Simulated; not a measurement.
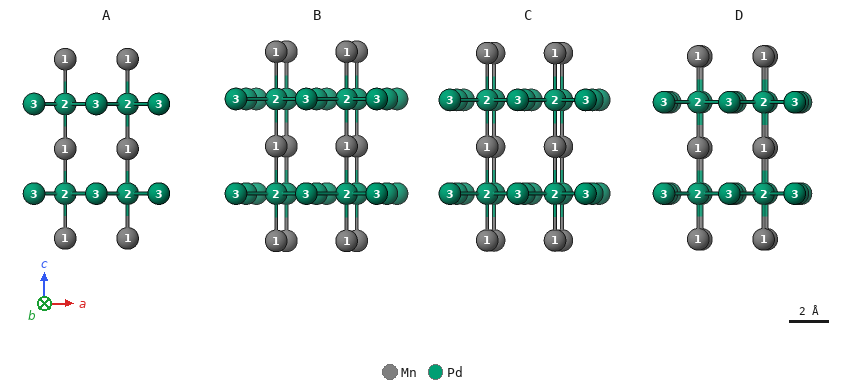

4 geometries from one relaxation of a crystal of MnPd$_{2}$ (a generated structure, set up in Cmmm) (coarse preliminary run), in shuffled order. Style: ball-and-stick. Shown: the cell of the calculation, along the b axis.

The calculation used an electronic-structure code, DFT PBE, scalar-relativistic, plane waves, PAW. (plane-wave cutoff 420 eV; k-point mesh 6 × 6 × 4; occupations gaussian; smearing width 0.1 eV; collinear spin; cell and atoms relaxed; force threshold 0.04 eV/Å; at most 70 steps)

Put them in the order of the run, from the start to the converged end.

Answer. A, D, C, B. They are steps 0, 2, 4, 12, at +1904 meV per atom, +591 meV per atom, +125 meV per atom relative to the last. After 10 accepted moves (12 points after the start) the energy has fallen by 1904 meV per atom. All forces vanish by symmetry, so only the cell relaxes. The pressure goes from 75.40 to −0.09 GPa. The SCF was repeated twice at an unchanged geometry on a basis and grid sized afresh for the cell, which shifted the energy by 62.8 meV per atom at most. The atoms keep their places relative to the cell (all moves are under 0.005 Å). The volume changes by +31.6 %, with a = b 3.337 → 3.650 Å (+9.4 %), c 4.599 → 4.856 Å (+5.6 %), γ 106.4° → 90.0°. Near-neighbour distances that change, for instance: Pd2–Pd3 1.999 → 2.581 Å, Mn1–Pd2 2.300 → 2.428 Å, Pd2–Pd3 (another image) 2.672 → 2.580 Å. The space group (tolerance 0.01 Å) goes from Cmmm (No. 65) to P4/mmm (No. 123). Cost: 34 s on 4 threads of Arm Neoverse V1 (shared host), peak memory 0.46 GiB.
